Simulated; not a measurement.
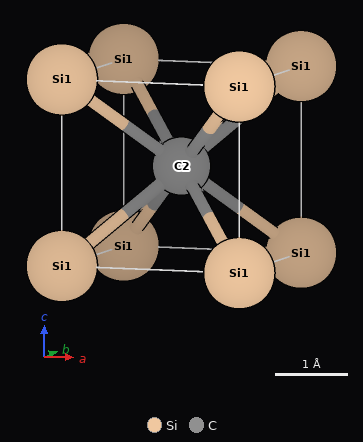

**Figure 1.** The structure as given in the input (ball-and-stick view of the cell of the calculation, seen slightly off an axis; atoms are numbered from 1 in the order of the input). An atom can appear more than once, as a periodic image.

# Run report: SiC, single-point calculation

SiC (Pm-3m, 2 atoms in the cell), computed with DFT, PBE, plane waves, PAW, no spin polarisation.

The structure was built on a prototype by a generator. Some settings of this run were made unusual or wrong on purpose. The geometry comes from this level: r2SCAN. Figures and captions count atoms from 1; the log counts them from 0 in places.

**Log**
```
Warning: basis.ecutwfc = 160 eV is below the records' recommended 420 eV, and the density's cutoff is lower with it unless basis.ecutrho_ratio is high enough to keep the records' density cutoff: compare with a run at a higher cutoff
scf.n_extra_bands = 4 over 4 filled bands (N_el = 8.0): the run solves 8 bands
Engine: dft, aarch64-unknown-linux-gnu
Pseudopotentials: kind: paw
Pseudopotential: Si, paw, valence charge 4, recommended cutoff 420 eV (normal), Si.paw
Pseudopotential: C, paw, valence charge 4, recommended cutoff 420 eV (normal), C.paw
Functional definition: PBE
  parameter kappa = 0.804
  parameter beta = 0.06672455060314922
  exchange = pbe_x(kappa = kappa, mu = beta*pi^2/3)
  correlation = pbe_c(beta = beta)
Crystal: 2 atoms, lattice volume = 17.987 Å³
Basis set: ecut = 160 eV, 81 PW (Γ), exchange–correlation on 24×24×24 points (8 copies of the dense FFT grid, shifted against one another)
Bands: 8, of which v1, the nominal top of the filled ones, is band 4 counted from 1 (3 counted from 0)
Symmetry: 48 space group operations
Space group: Pm-3m (ITA 221), of the structure as read, at distance tolerance 2.6e-5 Å
k-points: 20 of 216
Non-local potential: Si, projectors of the file, l = 0: 2, l = 1: 2, l = 2: 2
Non-local potential: C, projectors of the file, l = 0: 2, l = 1: 2, l = 2: 1
PAW form: soft (Blöchl's): semilocal exchange-correlation on the pseudo side does not see the compensation charge
PAW one-centre angular grid: Si, 110 points (default); XC on 64 Gauss nodes
PAW one-centre angular grid: C, 110 points (default); XC on 64 Gauss nodes
Initial density: superposition of atomic densities (neutral atoms: chi_scale 0, normalization atom), corrected by the library's trained network
Initial wavefunctions: pseudopotential atomic-orbital guess
Functional: x = pbe(κ = 0.804, μ = 0.2195149727645171), c = pbe(β = 0.06672455060314922)
SCF iter   1: F=—  HF=-880.547518 eV  |F-HF|=—  |Δ(HF+E_count)|=         —  Δρ=8.16e-2  dr2=1.14e0  ethr=1.77e-3  ⟨swp⟩=5.4  Hψ=1093  notcnv=0
preconditioner: auto → none  [insulator: Δε(μ)=0.138 eV  Ē_g=12.966 eV  σ=0.020 eV  W_gap=0.87  n_scr=0 (ndim 8)  ℏωp=24.8 eV  f_vac=0.000  D(μ)=1.32/eV (n_scr^D=18)  ε∞_Penn≈4.6]
SCF iter   2: F=—  HF=-880.267468 eV  |F-HF|=—  |Δ(HF+E_count)|=   2.80e-1  Δρ=3.32e-2  dr2=1.29e-1  ethr=1.77e-3  ⟨swp⟩=2.7  Hψ=442  notcnv=0  defer=4
SCF iter   3: F=—  HF=-880.226941 eV  |F-HF|=—  |Δ(HF+E_count)|=   4.05e-2  Δρ=5.93e-3  dr2=4.34e-3  ethr=1.61e-3  ⟨swp⟩=2.5  Hψ=278  notcnv=0  defer=4
SCF iter   4: F=—  HF=-880.225852 eV  |F-HF|=—  |Δ(HF+E_count)|=   1.09e-3  Δρ=6.00e-4  dr2=3.35e-5  ethr=5.42e-5  ⟨swp⟩=2.4  Hψ=312  notcnv=0  defer=4
SCF iter   5: F=—  HF=-880.226405 eV  |F-HF|=—  |Δ(HF+E_count)|=   5.53e-4  Δρ=4.22e-5  dr2=3.74e-7  ethr=4.19e-7  ⟨swp⟩=2.5  Hψ=243  notcnv=0  defer=3
SCF iter   6: F=-880.226405 eV  HF=-880.226405 eV  |F-HF|=3.10e-8  |Δ(HF+E_count)|=   1.13e-7  Δρ=1.25e-5  dr2=3.93e-8  ethr=1.25e-9  ⟨swp⟩=4.5  Hψ=686  notcnv=0
SCF 1 converged in 6 iterations: F = -880.226405 eV  dr2 = 3.93e-8
  greatest PAW one-centre occupation: 0.712 electrons in one spin orbital (limit 2), on the C atom at site 1 (counted from 0), in its partial waves of l = 0
```

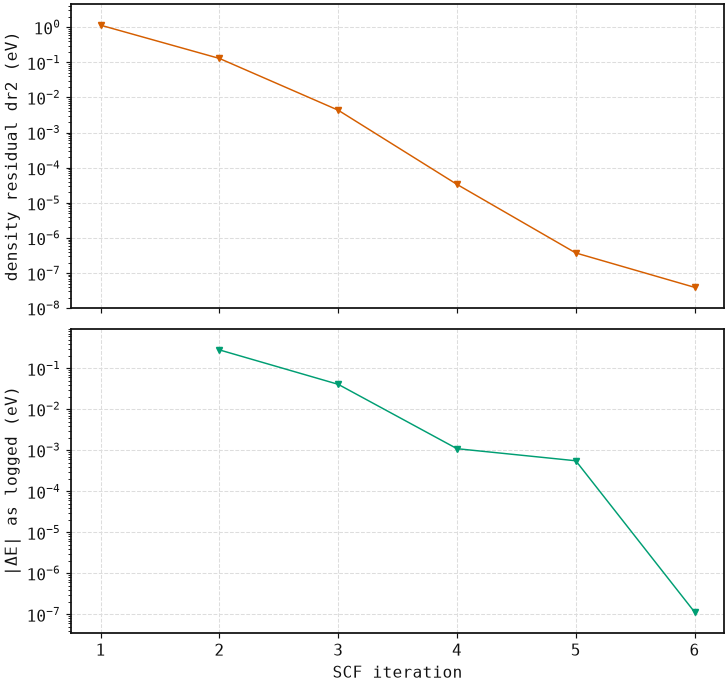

**Figure 2.** Convergence of the self-consistent field: density residual dr2 and size of the energy change against the SCF iteration. The residual falls at every step.

```
SCF converged after 6 iterations
Free energy (F): -880.226405 eV
Harris-Foulkes:  -880.226405 eV  (|F-HF|=3.10e-8)
Internal energy: -880.224699 eV  (E = F + TS)
E sigma→0 (E₀):  -880.225552 eV
Entropy (-TS):   -0.001706 eV (-0.853 meV/atom)
Fermi energy:    13.381779 eV
--- Per-component energies (eV) ---
  E_band       = 51.410643
  E_kinetic    = 127.644555
  E_local      = -34.002791  (includes V_loc(G=0)·N_el)
  E_nonlocal   = 48.232600
  E_hartree    = 12.171886
  E_xc         = -105.839866
  E_vxc        = -109.840102  (∫ρ·V_xc dr)
  E_paw        = -608.424187  (= ΣΔE_a)
  E_vpaw       = -4.966726  (= ΣTr[D̂ρ^β])
  E_aug_tail   = 0.000519  (compensation charges beyond the density's cutoff)
  E_ewald      = -320.007415
  E_smearing   = -0.001706  (= −TS)
  E_closure    = 0.000000  (closes the sum)
  Σ components = -880.226405   (vs F -880.226405, Δ=0.00e0)
--- Forces (eV/Å), atoms counted from 1 ---
  atom   1  Si    -0.00000000    -0.00000000    -0.00000000
  atom   2  C      0.00000000     0.00000000     0.00000000
  max |Σ_I F_I| component: 4.11e-31 eV/Å
--- Stress (GPa, compression-positive) ---
        9.828639       0.000000       0.000000
       -0.000000       9.828639       0.000000
        0.000000       0.000000       9.828639
  P = ⅓ Tr σ = 9.8286 GPa (98.286 kbar)
--- Band table (eV; the first three rows and the last of 20) ---
  k-point 0: bands = ["-4.8513", "12.4240", "12.4240", "12.4240", "14.4857", "18.3219", "18.3219", "27.3264"]
  k-point 1: bands = ["-4.3072", "8.5870", "12.8471", "12.8471", "15.7279", "18.8729", "21.4680", "25.7701"]
  k-point 2: bands = ["-2.7173", "4.1030", "13.7964", "13.7964", "17.0851", "20.4064", "22.1310", "22.7239"]
  k-point 19: bands = ["5.3240", "8.8049", "8.8049", "8.8049", "11.8058", "11.8058", "11.8058", "14.3092"]
```

This output came from the following input.

**Input**
```yaml
crystal:
  lattice:
    - [2.6201228651, 0.0, 0.0]
    - [0.0, 2.6201228651, 0.0]
    - [0.0, 0.0, 2.6201228651]
  atoms:
    - { symbol: Si, position: [0.0, 0.0, 0.0] }
    - { symbol: C, position: [0.5, 0.5, 0.5] }
kpoints:
  mp_grid: { grid: [6, 6, 6] }
hamiltonian:
  xc: pbe
scf:
  occupations: { method: fermi_dirac, width: 0.02 }
  n_extra_bands: 4
  max_iter: 78
output:
  forces: true
  stress: true
  eigenvalues: true
basis:
  ecutwfc: 160
```

Launched with:
```bash
dft run input.yaml --threads 4 --pin off --max-ram 3686MiB --backend cpu --events-out ev --progress --plain --runs-dir out
```

**What the run reported**

```json
{"quantity": "outcome", "value": "converged"}
{"quantity": "space group (tolerance 0.01 Å)", "value": "Pm-3m (221)"}
{"quantity": "electrons treated", "value": "8"}
{"quantity": "free energy", "value": "−880.2264 eV"}
{"quantity": "Fermi energy", "value": "13.382 eV"}
{"quantity": "band gap", "value": "none (metallic)"}
{"quantity": "pressure", "value": "9.83 GPa"}
{"quantity": "largest force (length of the vector)", "value": "under 0.001 eV/Å"}
{"quantity": "hardware", "value": "4 threads of Arm Neoverse V1, 112 GiB of memory available, shared host"}
{"quantity": "peak memory", "value": "0.23 GiB"}
```

**What went wrong**

Some settings of this run were drawn to be unusual or wrong. It converged; results that depend on the unusual settings are not reference values. Warnings of the run: the cutoff is below the recommended one.

Time and hardware: the run behind this (2 atoms in its input) needed 0.21 s (wall time) on 4 threads of Arm Neoverse V1. The machine was shared, so the time is rough. The program was a development build.
